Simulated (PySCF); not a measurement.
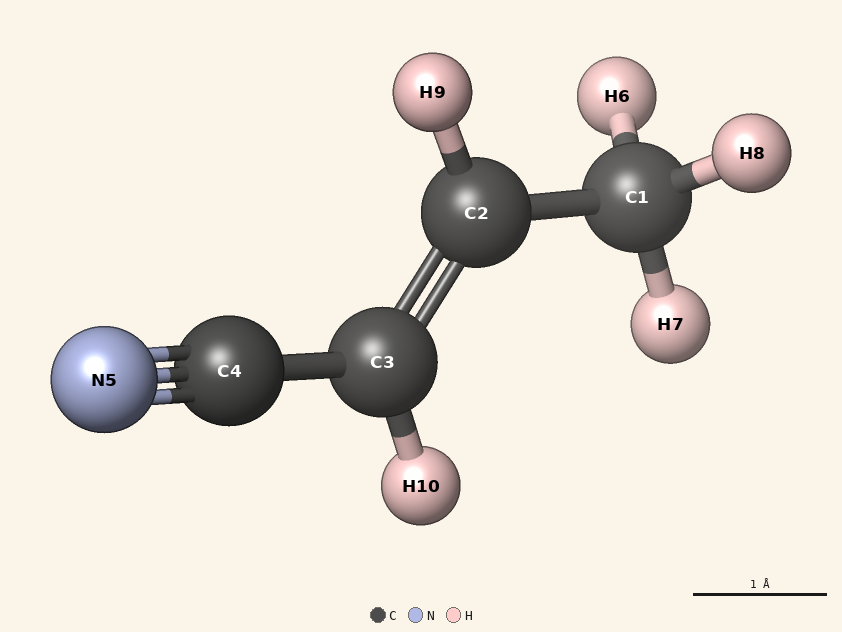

The view is orthographic, and the bar gives the scale. The computed structure is the end point of a PBE0-D3(BJ)/def2-SVP optimisation. No frequency run is at hand to confirm it as a minimum.

Give an XYZ file in the frame of the picture: x to the right, y up, z towards the viewer, origin at the mean of the atomic positions.

```xyz
10
C4H5N
C    1.24   0.53  -0.75
C    0.03   0.41   0.10
C   -0.68  -0.71   0.28
C   -1.83  -0.78   1.11
N   -2.77  -0.85   1.79
H    1.09   1.29  -1.54
H    1.49  -0.43  -1.24
H    2.11   0.86  -0.16
H   -0.30   1.32   0.63
H   -0.39  -1.64  -0.22
```

The PBE0-D3(BJ)/def2-SVP geometry optimisation behind this (10 atoms in its input) took 12 s of wall time on one thread (processor not recorded).
